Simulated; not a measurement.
CH5GaO3

Input

```
crystal:
  periodic: [false, false, false]
  atoms:
    - {symbol: C, position_ang: [0.163923, -1.802430, 0.107435]}
    - {symbol: Ga, position_ang: [-0.008987, 0.988549, -0.136461]}
    - {symbol: O, position_ang: [0.579472, -0.630422, -0.539786]}
    - {symbol: O, position_ang: [-1.192214, 1.186061, 1.169324]}
    - {symbol: O, position_ang: [0.592403, 2.390945, -1.038938]}
    - {symbol: H, position_ang: [1.036823, -2.335743, 0.524216]}
    - {symbol: H, position_ang: [-0.327736, -2.483084, -0.610584]}
    - {symbol: H, position_ang: [-0.544790, -1.621602, 0.935762]}
    - {symbol: H, position_ang: [-1.445716, 2.103795, 1.312389]}
    - {symbol: H, position_ang: [1.230020, 2.152730, -1.720358]}
basis:
  gaussian:
    orbitals: def2-TZVPD
hamiltonian:
  xc: pbe0
output: {forces: true, orbitals: {seedname: orbitals}}
```

Launched as:

```sh
dft run input.yaml --threads 2 --pin off --max-ram 5220MiB --events-out events.jsonl --progress --plain --runs-dir runs
```

Geometry: PBE0-D4/def2-SVP.

Computed with an electronic-structure code, isolated molecule in a Gaussian basis; Kohn-Sham density functional theory, functional PBE0.

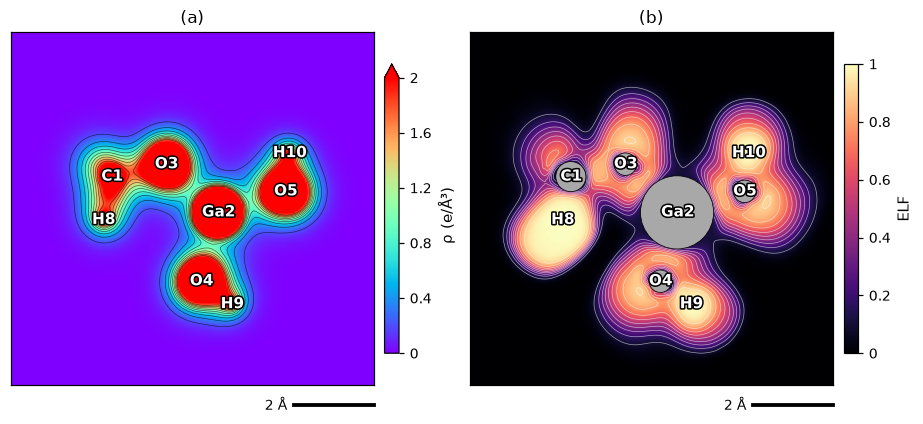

Figure 1. (a) total electron density; (b) ELF on the plane of atoms O4, Ga2 and O5. Grey discs cover the atomic cores in the ELF map.

Question: Read the bonding off the picture.

Answer: The plane passes through C, Ga, O and H nuclei. C–O (1.40 Å): the density is about 2.1 e/Å³ at the midpoint, with its minimum of 1.8 e/Å³ about 0.5 Å from C; the ELF peaks at about 0.85 between the atoms, as expected for a shared but strongly polarised pair. Ga–O (1.77 Å): the density is about 0.96 e/Å³ at the midpoint; the ELF peaks at about 0.85 in the valence shell of O, 0.6 Å from its nucleus, and is about 0.25 at the midpoint. O–H (0.96 Å): the density is about 3.7 e/Å³ at the midpoint; the ELF climbs to about 1 towards the hydrogen, as it does in any bond to H (an ordinary covalent bond to hydrogen). C–H (1.11 Å): ρ is about 2 e/Å³ halfway; the ELF climbs to about 1 towards the hydrogen (an ordinary covalent bond to hydrogen). The ELF also peaks beside O4, O5 and O3, away from the bonds: lone-pair regions.

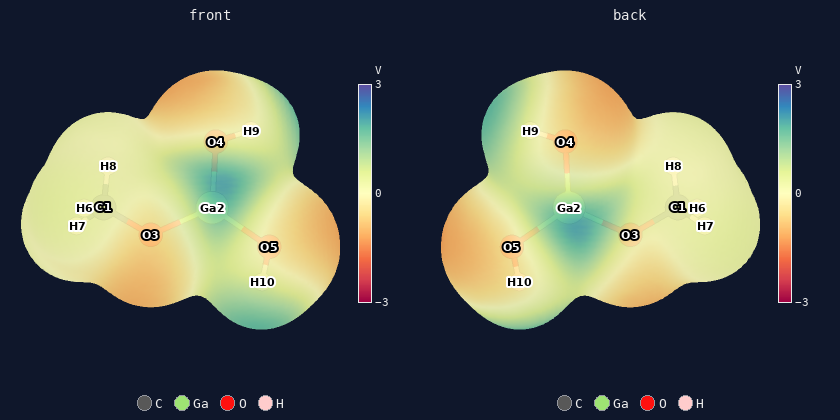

Figure 2. The molecular electrostatic potential painted on the density surface at 0.001 e/bohr³, seen from the front and from behind; the colour scale runs from red (negative) to blue (positive).

Question: Describe the electrostatic potential map.

Answer: The most negative region (about −1.2 V, or −28 kcal/mol for a unit charge) lies over O4 and O5, the most positive (about +2.0 V, or +46 kcal/mol for a unit charge) over Ga2.

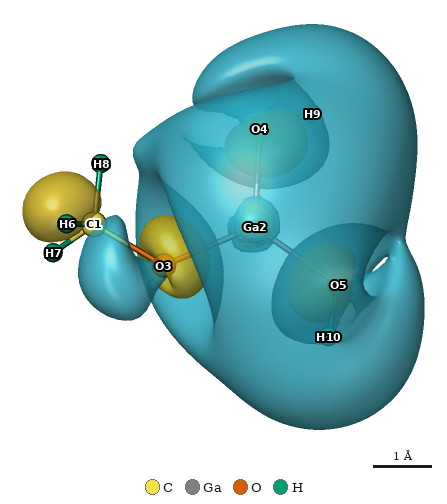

Figure 3. The LUMO at ±0.05 Å⁻³ᐟ² (yellow and cyan are the two phases), seen at a tilt.

Question: What is the character of this orbital?

Answer: Its weight (Hirshfeld) is mainly on Ga2 (about 55 %), O4 (about 10 %), O5 (about 10 %), H9 (about 10 %), H10 (about 10 %) and O3 (about 5 %). Its energy is −1.18 eV.

Cost: the run behind this (10 atoms in its input) took 12 s on 2 threads of Intel Xeon Platinum 8259CL (Skylake/Cascade Lake). The host was shared, and the program was a development build.
